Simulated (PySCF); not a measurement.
**Run report: CH$_{3}$, geometry relaxation (part 1 of 2)**

- system: CH$_{3}$, multiplicity 2
- method: PBE0/def2-TZVP, UKS, dispersion D4 (PySCF 2.14.0)

Figures and captions count atoms from 1; the log counts them from 0 in places.

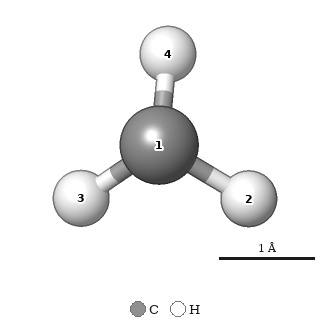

The input geometry (ball-and-stick view, seen on its broad side; atoms are numbered from 1 in the order of the input).

### Input file (run.py)
```python
from pyscf import gto, dft
from pyscf.geomopt.geometric_solver import kernel as optimise

system = gto.M(
    atom=[
    ('C', (-1.465158, 0.261892, 0.544816)),
    ('H', (-1.232872, 0.473403, 1.617232)),
    ('H', (-2.221297, 0.965820, 0.221753)),
    ('H', (-1.871274, -0.748570, 0.504094)),
],
    spin=1,
    verbose=3,
    max_memory=1860,
    basis='def2-tzvp',
    charge=0,
)

calc0 = dft.UKS(system)
calc0.xc = 'pbe0'
calc0 = calc0.density_fit(auxbasis='def2-universal-jkfit')
calc0.conv_tol = 1e-09
calc0.max_cycle = 100
calc0.disp = 'd4'
calc0.grids.level = 4
converged, mol_eq = optimise(calc0, maxsteps=80)
print('converged:', converged)
print(mol_eq.tostring())

calc0.reset(mol_eq)
system = mol_eq
calc0.kernel()
e_final = calc0.e_tot
print('Final energy', e_final)
```

Run on 1 thread of Arm Neoverse N1, 112 GiB of memory available, shared host.

Launched with:
```bash
OMP_NUM_THREADS=1 python run.py
```

### Log
```
[file] SyntaxWarning: invalid escape sequence '\W'
  S = {(paw_set(r)[0], bool(re.search(r"spin_orbit\W+true|paw_fr", str((r.get("files") or {}).get("input") or "")) or re.search("(?i)spin.orbit\W+(value\W+)?(true|yes)|value\W+spin-orbit", json.dumps(r.get("inputs"), default=str)))) for r in records}

#|     Arguments passed to driver run_optimizer():      |#
customengine              <pyscf.geomopt.geometric_solver.PySCFEngine object>
maxiter                   80
----------------------------------------------------------
Custom engine selected.
Bonds will be generated from interatomic distances less than 1.20 times sum of covalent radii
12 internal coordinates being used (instead of 12 Cartesians)
Internal coordinate system (atoms numbered from 1):
Distance 1-2
Distance 1-3
Distance 1-4
Angle 2-1-3
Angle 2-1-4
Angle 3-1-4
Translation-X 1-4
Translation-Y 1-4
Translation-Z 1-4
Rotation-A 1-4
Rotation-B 1-4
Rotation-C 1-4
<class 'geometric.internal.Distance'> : 3
<class 'geometric.internal.Angle'> : 3
<class 'geometric.internal.TranslationX'> : 1
<class 'geometric.internal.TranslationY'> : 1
<class 'geometric.internal.TranslationZ'> : 1
<class 'geometric.internal.RotationA'> : 1
<class 'geometric.internal.RotationB'> : 1
<class 'geometric.internal.RotationC'> : 1
> ===== Optimization Info: ====
> Job type: Energy minimization
> Maximum number of optimization cycles: 80
> Initial / maximum trust radius (Angstrom): 0.100 / 0.300
> Convergence Criteria:
> Will converge when all 5 criteria are reached:
>  |Delta-E| < 1.00e-06
>  RMS-Grad  < 3.00e-04
>  Max-Grad  < 4.50e-04
>  RMS-Disp  < 1.20e-03
>  Max-Disp  < 1.80e-03
> === End Optimization Info ===

Geometry optimization cycle 1
Cartesian coordinates (Angstrom)
 Atom        New coordinates             dX        dY        dZ
   C  -1.465158   0.261892   0.544816    0.000000  0.000000  0.000000
   H  -1.232872   0.473403   1.617232    0.000000 -0.000000  0.000000
   H  -2.221297   0.965820   0.221753    0.000000  0.000000 -0.000000
   H  -1.871274  -0.748570   0.504094    0.000000  0.000000  0.000000

WARN: Mole.unit (angstrom) is changed to Bohr

WARN: HOMO -0.230734534786134 >= LUMO -0.23073453478613

converged SCF energy = -39.7854911167111  <S^2> = 0.75344227  2S+1 = 2.0034393
--------------- DFUKS_Scanner gradients ---------------
         x                y                z
0 C     0.0295298409     0.0041339449    -0.0450001526
1 H    -0.0123663992    -0.0005525780     0.0192724496
2 H    -0.0061606546    -0.0081130055     0.0138616992
3 H    -0.0110029303     0.0045317829     0.0118659531
----------------------------------------------
cycle 1: E = -39.7854911167  dE = -39.7855  norm(grad) = 0.0633806
Step    0 : Gradient = 3.169e-02/5.398e-02 (rms/max) Energy = -39.7854911167
Hessian Eigenvalues: 5.00000e-02 5.00000e-02 5.00000e-02 ... 3.18204e-01 3.48380e-01 3.57037e-01

Geometry optimization cycle 2
Cartesian coordinates (Angstrom)
 Atom        New coordinates             dX        dY        dZ
   C  -1.577523   0.250142   0.634560   -0.112365 -0.011750  0.089744
   H  -1.171414   0.489069   1.623026    0.061458  0.015666  0.005794
   H  -2.204492   1.008285   0.167628    0.016805  0.042465 -0.054125
   H  -1.837169  -0.794954   0.462682    0.034105 -0.046384 -0.041412
converged SCF energy = -39.7971251600692  <S^2> = 0.7541591  2S+1 = 2.0041548
--------------- DFUKS_Scanner gradients ---------------
         x                y                z
0 C     0.0110373591     0.0015339092    -0.0133366939
1 H    -0.0013588737     0.0006778351     0.0089498211
2 H    -0.0054575037     0.0024517129     0.0015378672
3 H    -0.0042208884    -0.0046636046     0.0028489390
----------------------------------------------
cycle 2: E = -39.7971251601  dE = -0.011634  norm(grad) = 0.0216862
Step    1 : Displace = 9.343e-02/1.443e-01 (rms/max) Trust = 1.000e-01 (=) Grad = 1.084e-02/1.738e-02 (rms/max) E (change) = -39.7971251601 (-1.163e-02) Quality = 1.187
Hessian Eigenvalues: 5.00000e-02 5.00000e-02 5.00000e-02 ... 3.12347e-01 3.50360e-01 3.70620e-01

Geometry optimization cycle 3
Cartesian coordinates (Angstrom)
 Atom        New coordinates             dX        dY        dZ
   C  -1.740770   0.234130   0.752934   -0.163247 -0.016012  0.118374
   H  -1.099579   0.504103   1.612758    0.071835  0.015034 -0.010268
   H  -2.163158   1.035122   0.110137    0.041334  0.026837 -0.057490
   H  -1.787101  -0.820798   0.412071    0.050068 -0.025845 -0.050611
converged SCF energy = -39.7977948562654  <S^2> = 0.7549135  2S+1 = 2.0049075
--------------- DFUKS_Scanner gradients ---------------
         x                y                z
0 C    -0.0037716522    -0.0003458628     0.0056543272
1 H     0.0104645446     0.0041767142     0.0124944823
2 H    -0.0066228615     0.0139908907    -0.0117710517
3 H    -0.0000700900    -0.0178214805    -0.0063776964
----------------------------------------------
cycle 3: E = -39.7977948563  dE = -0.000669696  norm(grad) = 0.0326471
Step    2 : Displace = 1.203e-01/2.023e-01 (rms/max) Trust = 1.414e-01 (+) Grad = 1.632e-02/1.945e-02 (rms/max) E (change) = -39.7977948563 (-6.697e-04) Quality = 0.992
Failed inverse iteration - checking coordinate system
Internal coordinate system may have changed
-- Added: --
Out-of-Plane 1-2-3-4
-- Deleted: --
Angle 2-1-3
Refreshing coordinate system and resetting rotations
Updating Hessian using 2 steps from history
Hessian Eigenvalues: 9.35236e-03 4.99825e-02 5.00000e-02 ... 3.22336e-01 3.50777e-01 3.90805e-01

Geometry optimization cycle 4
Cartesian coordinates (Angstrom)
 Atom        New coordinates             dX        dY        dZ
   C  -1.741639   0.198709   0.745895   -0.000869 -0.035421 -0.007039
   H  -1.139019   0.543817   1.557446   -0.039440  0.039714 -0.055312
   H  -2.121621   1.039473   0.172059    0.041537  0.004350  0.061921
   H  -1.788324  -0.829453   0.412499   -0.001224 -0.008655  0.000428
converged SCF energy = -39.7972705031947  <S^2> = 0.75457258  2S+1 = 2.0045674
--------------- DFUKS_Scanner gradients ---------------
         x                y                z
0 C     0.0023443597    -0.0140291372     0.0074270881
1 H    -0.0075240773     0.0079541879    -0.0115757294
2 H     0.0049999771     0.0092631012     0.0055983102
3 H     0.0001796610    -0.0031882462    -0.0014497216
----------------------------------------------
cycle 4: E = -39.7972705032  dE = 0.000524353  norm(grad) = 0.0258031
Step    3 : Displace = 5.734e-02/7.866e-02 (rms/max) Trust = 2.000e-01 (+) Grad = 1.290e-02/1.605e-02 (rms/max) E (change) = -39.7972705032 (+5.244e-04) Quality = -0.342
Hessian Eigenvalues: 1.55682e-02 4.99933e-02 5.00000e-02 ... 3.11672e-01 3.43558e-01 3.77353e-01

Geometry optimization cycle 5
Cartesian coordinates (Angstrom)
 Atom        New coordinates             dX        dY        dZ
   C  -1.729660   0.219019   0.741684    0.011979  0.020309 -0.004212
   H  -1.129181   0.516589   1.577178    0.009838 -0.027228  0.019732
   H  -2.141504   1.022027   0.149326   -0.019883 -0.017445 -0.022733
   H  -1.790259  -0.805089   0.419712   -0.001934  0.024364  0.007213
converged SCF energy = -39.7989922350367  <S^2> = 0.7545491  2S+1 = 2.0045439
--------------- DFUKS_Scanner gradients ---------------
         x                y                z
0 C     0.0006479477    -0.0077546778     0.0037603486
1 H    -0.0043188738     0.0029173160    -0.0071591353
2 H     0.0031149010     0.0023115361     0.0032103990
3 H     0.0005559767     0.0025261343     0.0001883232
----------------------------------------------
cycle 5: E = -39.798992235  dE = -0.00172173  norm(grad) = 0.0136085
Step    4 : Displace = 3.028e-02/3.497e-02 (rms/max) Trust = 2.867e-02 (-) Grad = 6.804e-03/8.855e-03 (rms/max) E (change) = -39.7989922350 (-1.722e-03) Quality = 0.792
Hessian Eigenvalues: 2.47364e-02 4.99982e-02 5.00000e-02 ... 3.07517e-01 3.36169e-01 3.75508e-01

Geometry optimization cycle 6
Cartesian coordinates (Angstrom)
 Atom        New coordinates             dX        dY        dZ
   C  -1.751955   0.238694   0.758403   -0.022294  0.019675  0.016720
   H  -1.091221   0.497105   1.615636    0.037959 -0.019484  0.038458
   H  -2.162857   1.023026   0.103227   -0.021353  0.000999 -0.046099
   H  -1.784571  -0.806293   0.410638    0.005688 -0.001203 -0.009074
converged SCF energy = -39.7979269743842  <S^2> = 0.7548218  2S+1 = 2.004816
--------------- DFUKS_Scanner gradients ---------------
         x                y                z
0 C    -0.0091739001     0.0007670356    -0.0000936717
1 H     0.0135902381     0.0032852874     0.0156423168
2 H    -0.0049443846     0.0085144429    -0.0102125000
3 H     0.0005280654    -0.0125667309    -0.0053359274
----------------------------------------------
cycle 6: E = -39.7979269744  dE = 0.00106526  norm(grad) = 0.0302132
Step    5 : Displace = 4.231e-02/5.738e-02 (rms/max) Trust = 4.054e-02 (+) Grad = 1.511e-02/2.098e-02 (rms/max) E (change) = -39.7979269744 (+1.065e-03) Quality = -1.280
Rejecting step - quality is lower than -1.0
Hessian Eigenvalues: 2.47364e-02 4.99982e-02 5.00000e-02 ... 3.07517e-01 3.36169e-01 3.75508e-01

Geometry optimization cycle 7
Cartesian coordinates (Angstrom)
 Atom        New coordinates             dX        dY        dZ
   C  -1.729157   0.232403   0.742907    0.022797 -0.006291 -0.015496
   H  -1.113832   0.502948   1.598781   -0.022611  0.005843 -0.016855
   H  -2.156945   1.019431   0.127268    0.005912 -0.003595  0.024041
   H  -1.790668  -0.802243   0.418945   -0.006097  0.004050  0.008307
converged SCF energy = -39.7993195790323  <S^2> = 0.75468768  2S+1 = 2.0046822
--------------- DFUKS_Scanner gradients ---------------
         x                y                z
0 C    -0.0029387727    -0.0021102492     0.0007878782
1 H     0.0035811720     0.0021894192     0.0037132949
2 H    -0.0008884764     0.0036503867    -0.0026497983
3 H     0.0002460179    -0.0037291985    -0.0018513689
----------------------------------------------
cycle 7: E = -39.799319579  dE = -0.0013926  norm(grad) = 0.00914595
Step    6 : Displace = 2.127e-02/2.977e-02 (rms/max) Trust = 2.027e-02 (x) Grad = 4.573e-03/5.604e-03 (rms/max) E (change) = -39.7993195790 (-3.273e-04) Quality = 0.539
Hessian Eigenvalues: 3.44496e-02 5.00000e-02 5.00000e-02 ... 3.16002e-01 3.50161e-01 3.72765e-01

Geometry optimization cycle 8
Cartesian coordinates (Angstrom)
 Atom        New coordinates             dX        dY        dZ
   C  -1.704374   0.242609   0.727974    0.024783  0.010206 -0.014933
   H  -1.124704   0.490273   1.598793   -0.010871 -0.012676  0.000012
   H  -2.165345   1.007703   0.131331   -0.008399 -0.011728  0.004063
   H  -1.796178  -0.788066   0.429802   -0.005510  0.014176  0.010858
converged SCF energy = -39.7994572075859  <S^2> = 0.75459301  2S+1 = 2.0045877
--------------- DFUKS_Scanner gradients ---------------
         x                y                z
0 C    -0.0003681397     0.0034233750     0.0007575166
1 H    -0.0014417027    -0.0021076273    -0.0026846371
2 H     0.0014090178    -0.0038165212     0.0013069982
3 H     0.0004007243     0.0025010314     0.0006200562
```

Run time: the PySCF run behind this (4 atoms in its input) took 60 s of wall time on one thread of Arm Neoverse N1. The machine was shared with other jobs.
